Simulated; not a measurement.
**Run report: KPrO₂, single-point calculation (part 1 of 5)**

The run: single-point calculation of KPrO₂ (4 atoms in the cell). Method and program: DFT PBE+U by linear response, scalar-relativistic, plane waves, PAW.

The run did not end well. It belongs to a series of runs on one base structure; here: U by linear-response.

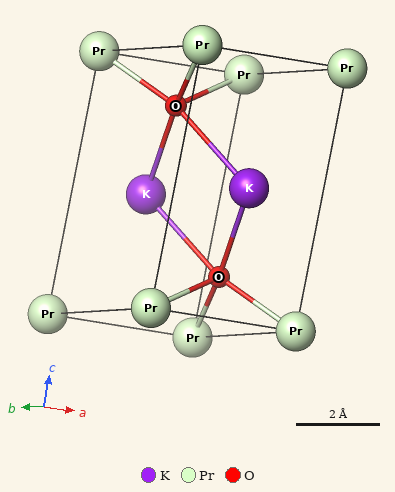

Figure 1. The input geometry (ball-and-stick view of the reduced cell, seen at an oblique angle). Near neighbours in the crystal (not all of them lie inside the picture): K has 6 O at 2.83 to 2.84 Å; Pr has 6 O at 2.42 to 2.43 Å; O has 3 K at 2.83 to 2.84 Å and 3 Pr at 2.42 to 2.43 Å.

The input
```yaml
crystal:
  lattice:
    - [1.8250173545, 1.0536742609, 6.2012572353]
    - [-1.8264100342, 1.0409517568, 6.2036641505]
    - [-0.0117143516, -2.1021933658, 6.2036641505]
  atoms:
    - { symbol: K, position: [0.5, 0.5, 0.5] }
    - { symbol: Pr, position: [0.0, 0.0, 0.0], spin: 2.0 }
    - { symbol: O, position: [0.2683625411, 0.2688224691, 0.2688224691] }
    - { symbol: O, position: [0.7316374589, 0.7311775309, 0.7311775309] }
basis:
  ecutwfc: 420
  ecutrho_ratio: 4
kpoints:
  mp_grid: { grid: [6, 6, 6] }
hamiltonian:
  xc: pbe
  hubbard:
    sites: [{ species: Pr, l: f, u_eff: linear-response }]
    lr: { qmesh: [2, 2, 2] }
scf:
  occupations: { method: gaussian, width: 0.05 }
output:
  forces: true
  stress: true
  eigenvalues: true
  populations: true
  hubbard: { sites: [{ species: Pr, l: f }] }
  dos: { projected: true, de: 0.02 }
  write_density: true
  write_potential: true
  elf: true
  volumetric_format: npy
magnetization:
  spin_polarized: true
```

Machine: 4 threads of Arm Neoverse V1, 24 GiB of memory available, shared host.

Command:
```bash
dft run input.yaml --threads 4 --pin off --max-ram 6144MiB --backend cpu --events-out ev --progress --plain --runs-dir out
```

The program's output
```
Warning: output.stress: scf.convergence.dr2_threshold = 1e-7 eV (the SCF's general default) is looser than the 4e-10 eV advised for a printed stress (1e-10 eV for each atom of the cell: 4). What an SCF threshold leaves in a stress goes as its square root, and in the free energy as the threshold itself, and one threshold admits the most on a small cell: of the crystals measured, under no hybrid functional and no lock of the moments, on runs that ended without the residual-converged pass, on stresses that held no estimate of that error, the worst erred by over 100 MPa in a component at 1e-7 eV an atom and by under 5 at 1e-10. Set scf.convergence.dr2_threshold to 4e-10 eV or tighter. The threshold is an SCF's pass mark: one that does not reach it within its budget of iterations ends unconverged, or closes short of it on a stop that the run arms, and scf.convergence.dr2_threshold's page says what that costs each kind of run
basis.fft_grid_basis auto: the FFT boxes are laid along the combinations [[1, -1, 0], [1, 0, 0], [0, -1, 1]] of the cell's own vectors, 3.651, 6.550 and 3.629 Å long. The dense box has 25×45×25 points. Along the cell's own vectors, as sized, it would have 45×45×45, 3.24 times as many. basis.fft_grid_basis: typed keeps the cell's own vectors: state it where this run's energies or levels are differenced outside the engine with another run's, or held beside a run that keeps those vectors. Those combinations have planes normal to reciprocal vector 3, as the cell's own vectors have. Each planar average written beside output.write_density, output.write_potential has a row for each plane of the box: 25. The volumetric files lie along those combinations, not along the cell's own vectors: a cube or XSF file states them, and fields.json those of NumPy files.
K: projections on atomic orbitals take those of the free atom [Ne] 3s2 3p6 4s1, of charge +0.00 (hamiltonian.pseudopotentials.projection_atoms); the dataset's partial waves leave at most 2.3e-7 of an orbital's norm unspanned inside its sphere
Pr: projections on atomic orbitals take those of the free atom [Kr 4d10] 4f3 5s2 5p6 5d0 6s2, of charge +0.00 (hamiltonian.pseudopotentials.projection_atoms); the dataset's partial waves leave at most 1.4e-3 of an orbital's norm unspanned inside its sphere
O: projections on atomic orbitals take those of the free atom [He] 2s2 2p4, of charge +0.00 (hamiltonian.pseudopotentials.projection_atoms); the dataset's partial waves leave at most 1.9e-8 of an orbital's norm unspanned inside its sphere
Engine: dft, aarch64-unknown-linux-gnu
Pseudopotentials: kind: paw
Pseudopotential: K, paw, valence charge 9, recommended cutoff 420 eV (normal), K.paw
Pseudopotential: Pr, paw, valence charge 13, recommended cutoff 420 eV (normal), Pr.paw
Pseudopotential: O, paw, valence charge 6, recommended cutoff 420 eV (normal), O.paw
Functional definition: PBE
  parameter kappa = 0.804
  parameter beta = 0.06672455060314922
  exchange = pbe_x(kappa = kappa, mu = beta*pi^2/3)
  correlation = pbe_c(beta = beta)
davidson cushion auto → on  (block headroom 4 < Hubbard manifold empty extent 6; pin scf.eigensolver.cushion to override)
LR-U cycle 1: input U_eff = [0.000] eV
Crystal: 4 atoms, lattice volume = 71.333 Å³
Basis set: ecut = 420 eV, 1373 PW (Γ), FFT grids on a1−a2, a1, −a2+a3, exchange–correlation on 50×90×50 points (8 copies of the dense FFT grid, shifted against one another)
Bands: 22, of which v1, the nominal top of the filled ones, is band 17 counted from 1 (16 counted from 0)
Symmetry: 4 space group operations
Space group: C2/m (ITA 12), of the structure as read, at distance tolerance 4.1e-5 Å
Magnetic group: BNS 12.58 (UNI 65), of the structure as read, at distance tolerance 4.1e-5 Å
k-points: 68 of 216
Non-local potential: K, projectors of the file, l = 0: 3, l = 1: 2, l = 2: 2
Non-local potential: Pr, projectors of the file, l = 0: 3, l = 1: 2, l = 2: 2, l = 3: 3
Non-local potential: O, projectors of the file, l = 0: 2, l = 1: 2, l = 2: 1
PAW form: soft (Blöchl's): semilocal exchange-correlation on the pseudo side does not see the compensation charge
PAW one-centre angular grid: K, 110 points (default); XC on 64 Gauss nodes
PAW one-centre angular grid: Pr, 590 points (default); XC on 64 Gauss nodes
PAW one-centre angular grid: O, 110 points (default); XC on 64 Gauss nodes
Initial density: superposition of atomic densities (chi_scale 0.1, normalization cell, long waves kept (reshape's long-wave potential 0.10 eV rms))
Starting moments: Σ|m| = 2 μB on 1 of 4 sites
Initial wavefunctions: pseudopotential atomic-orbital guess
Functional: x = pbe(κ = 0.804, μ = 0.2195149727645171), c = pbe(β = 0.06672455060314922)
```

The run behind this (4 atoms in its input) was stopped at its time limit after 8.1 min of wall time on 4 threads of Arm Neoverse V1. The machine was shared, and the program was a development build.
